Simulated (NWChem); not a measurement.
## BHSBr: property calculation (part 1 of 2)

The run: property calculation of BHSBr, multiplicity 2. Method and program: PBE0/6-31G*, UKS (NWChem 7.3.0).

The geometry comes from this level: PBE0-D4/def2-TZVP.

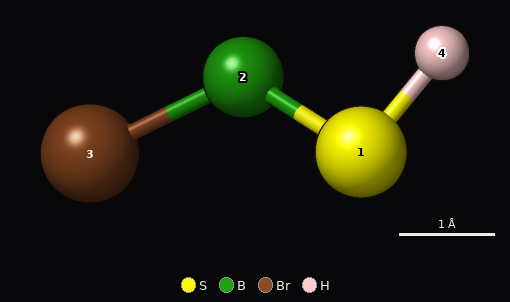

*The structure (ball-and-stick view, seen at an oblique angle; atoms are numbered from 1 in the order of the input).*

Results in brief

| quantity | value |
| --- | --- |
| outcome | converged |
| total energy | −2996.984151 hartree |
| basis functions | 66 |
| ⟨S²⟩ | 0.754 |
| dipole moment | 1.33 D |
| hardware | 1 thread of Intel Xeon (Sapphire Rapids), 16 GiB of memory available, shared host |
| wall time | 17 s |
| peak memory | 0.11 GiB |

Input
```
start bbrhs
memory total 2200 mb

geometry units atomic noautosym nocenter noautoz
 S  -1.32658774  0.50002153 -1.52784357
 B   0.88099032 -0.19464179  0.86398278
 Br  1.07071882 -3.28547784  2.61443609
 H  -0.52024160  2.86633659 -1.98893675
end

basis "ao basis" spherical bse
 * library 6-31G*
end

dft
 xc pbe0
 mult 2
 grid fine
 convergence energy 1e-08
 iterations 100
 mulliken
 noprint "final vectors analysis"
end

property
 dipole
 quadrupole
 mulliken
end

task dft property
```

Command:
```bash
nwchem bbrhs.nw > bbrhs.out
```

Log
```
Northwest Computational Chemistry Package (NWChem) 7.3.0
             --------------------------------------------------------

           Job information
           ---------------

    nwchem branch   = 7.3.0
    use scalapack   = T
    input           = bbrhs.nw
    prefix          = bbrhs.
    data base       = ./bbrhs.db
    status          = startup
    nproc           =        1

           Memory information
           ------------------

    heap     =     72089594 doubles =      550.0 Mbytes
    stack    =     72089599 doubles =      550.0 Mbytes
    global   =    144179200 doubles =     1100.0 Mbytes (distinct from heap & stack)
    total    =    288358393 doubles =     2200.0 Mbytes
    verify   = yes
    hardfail = no

           Directory information
           ---------------------

  0 permanent = .
  0 scratch   = .

                                NWChem Input Module
                                -------------------

                             Geometry "geometry" -> ""
                             -------------------------

 Output coordinates in a.u. (scale by  1.000000000 to convert to a.u.)

  No.       Tag          Charge          X              Y              Z
 ---- ---------------- ---------- -------------- -------------- --------------
    1 S                   16.0000    -1.32658774     0.50002153    -1.52784357
    2 B                    5.0000     0.88099032    -0.19464179     0.86398278
    3 Br                  35.0000     1.07071882    -3.28547784     2.61443609
    4 H                    1.0000    -0.52024160     2.86633659    -1.98893675

      Atomic Mass
      -----------

      S                 31.972070
      B                 11.009310
      Br                79.916500
      H                  1.007825

 Effective nuclear repulsion energy (a.u.)     176.8932434081

            Nuclear Dipole moment (a.u.)
            ----------------------------
        X                 Y               Z
 ---------------- ---------------- ----------------
    20.1344648600  -105.0982522800    69.3907431800

            XYZ format geometry
            -------------------
     4
 geometry
 S                    -0.70200005     0.26460002    -0.80850006
 B                     0.46620003    -0.10300001     0.45720003
 Br                    0.56660004    -1.73860013     1.38350010
 H                    -0.27530002     1.51680011    -1.05250008

 ==============================================================================
                                internuclear distances
 ------------------------------------------------------------------------------
       center one      |      center two      | atomic units |       a.u.
 ------------------------------------------------------------------------------
    2 B                |   1 S                |     3.32818  |     3.32818
    3 Br               |   2 B                |     3.55715  |     3.55715
    4 H                |   1 S                |     2.54210  |     2.54210
 ------------------------------------------------------------------------------
                         number of included internuclear distances:          3
 ==============================================================================

 ==============================================================================
                                 internuclear angles
 ------------------------------------------------------------------------------
        center 1       |       center 2       |       center 3       |  degrees
 ------------------------------------------------------------------------------
    2 B                |   1 S                |   4 H                |    96.56
    1 S                |   2 B                |   3 Br               |   124.78
 ------------------------------------------------------------------------------
                            number of included internuclear angles:          2
 ==============================================================================

 Summary of "ao basis" -> "" (spherical)
 ------------------------------------------------------------------------------
       Tag                 Description            Shells   Functions and Types
 ---------------- ------------------------------  ------  ---------------------
 *                           6-31G*                   on all atoms

                              NWChem Property Module
                              ----------------------

  itol2e modified to match energy
  convergence criterion.

                                 NWChem DFT Module
                                 -----------------

                      Basis "ao basis" -> "ao basis" (spherical)
                      -----
  [basis functions not shown]

 Summary of "ao basis" -> "ao basis" (spherical)
 ------------------------------------------------------------------------------
       Tag                 Description            Shells   Functions and Types
 ---------------- ------------------------------  ------  ---------------------
 S                           6-31G*                  8       18   4s3p1d
 B                           6-31G*                  6       14   3s2p1d
 Br                          6-31G*                 12       32   5s4p3d
 H                           6-31G*                  2        2   2s

 Summary of "ao basis" -> "ao basis" (spherical)
 ------------------------------------------------------------------------------
       Tag                 Description            Shells   Functions and Types
 ---------------- ------------------------------  ------  ---------------------
 S                           6-31G*                  8       18   4s3p1d
 B                           6-31G*                  6       14   3s2p1d
 Br                          6-31G*                 12       32   5s4p3d
 H                           6-31G*                  2        2   2s

  Caching 1-el integrals

            General Information
            -------------------
          SCF calculation type: DFT
          Wavefunction type:  spin polarized.
          No. of atoms     :     4
          No. of electrons :    57
           Alpha electrons :    29
            Beta electrons :    28
          Charge           :     0
          Spin multiplicity:     2
          Use of symmetry is: off; symmetry adaption is: off
          Maximum number of iterations: 100
          AO basis - number of functions:    66
                     number of shells:    28
          Convergence on energy requested:  1.00D-08
          Convergence on density requested:  1.00D-05
          Convergence on gradient requested:  5.00D-04

              XC Information
              --------------
                         PBE0 Method XC Functional
                     Hartree-Fock (Exact) Exchange  0.250
          PerdewBurkeErnzerhof Exchange Functional  0.750
            Perdew 1991 LDA Correlation Functional  1.000 local
           PerdewBurkeErnz. Correlation Functional  1.000 non-local

             Grid Information
             ----------------
          Grid used for XC integration:  fine
          Radial quadrature: Mura-Knowles
          Angular quadrature: Lebedev.
          Tag              B.-S. Rad. Rad. Pts. Rad. Cut. Ang. Pts.
          ---              ---------- --------- --------- ---------
          S                   1.00      123          10.0       770
          B                   0.85       70           8.0       590
          Br                  1.15      140          11.0       974
          H                   0.35       60          11.0       590
          Grid pruning is: on
          Number of quadrature shells:   393
          Spatial weights used:  Erf1

          Convergence Information
          -----------------------
          Convergence aids based upon iterative change in
          total energy or number of iterations.
          Levelshifting, if invoked, occurs when the
          HOMO/LUMO gap drops below (HL_TOL):  1.00D-02
          DIIS, if invoked, will attempt to extrapolate
          using up to (NFOCK): 10 stored Fock matrices.

                    Damping( 0%)  Levelshifting(0.5)       DIIS
                  --------------- ------------------- ---------------
          dE  on:    start            ASAP                start
          dE off:    2 iters        100 iters           100 iters

      Screening Tolerance Information
      -------------------------------
          Density screening/tol_rho:  1.00D-11
          AO Gaussian exp screening on grid/accAOfunc:  18
          CD Gaussian exp screening on grid/accCDfunc:  20
          XC Gaussian exp screening on grid/accXCfunc:  20
          Schwarz screening/accCoul:  1.00D-09

      Superposition of Atomic Density Guess
      -------------------------------------

 Sum of atomic energies:       -2994.56728034

      Non-variational initial energy
      ------------------------------

 Total energy =   -2995.377969
 1-e energy   =   -4516.226766
 2-e energy   =    1343.955554
 HOMO         =      -0.090691
 LUMO         =       0.046605

   Time after variat. SCF:      0.6

     ---------------------------------------------
      Total Density - Mulliken Population Analysis
     ---------------------------------------------

    Atom       Charge   Shell Charges
 -----------   ------   -------------------------------------------------------
    1 S   16    16.30   2.00  2.00  5.98  1.33  3.08  0.51  1.38  0.04
    2 B    5     4.70   2.00  0.62  0.81  0.73  0.51  0.04
    3 Br  35    35.26   2.00  2.00  6.00  2.00  5.99  1.56  3.88  0.37  1.43  6.97  2.93  0.13
    4 H    1     0.74   0.40  0.34

     --------------------------------------------
      Spin Density - Mulliken Population Analysis
     --------------------------------------------

    Atom       Charge   Shell Charges
 -----------   ------   -------------------------------------------------------
    1 S   16     0.14   0.00  0.00  0.00  0.00  0.11  0.00  0.02  0.01
    2 B    5     0.73   0.00  0.07  0.20  0.25  0.21  0.00
    3 Br  35     0.12   0.00  0.00  0.00 -0.00  0.00  0.01  0.09 -0.00  0.01  0.00 -0.00  0.01
    4 H    1     0.01   0.01  0.00
   Time prior to 1st pass:      0.6

 Grid_pts file          = ./bbrhs.gridpts.0
 Record size in doubles =  12289        No. of grid_pts per rec  =   3070
 Max. records in memory =    139        Max. recs in file   = *********

           Memory utilization after 1st SCF pass:
           Heap Space remaining (MW):       36.82            36822994
          Stack Space remaining (MW):       72.09            72088900
```
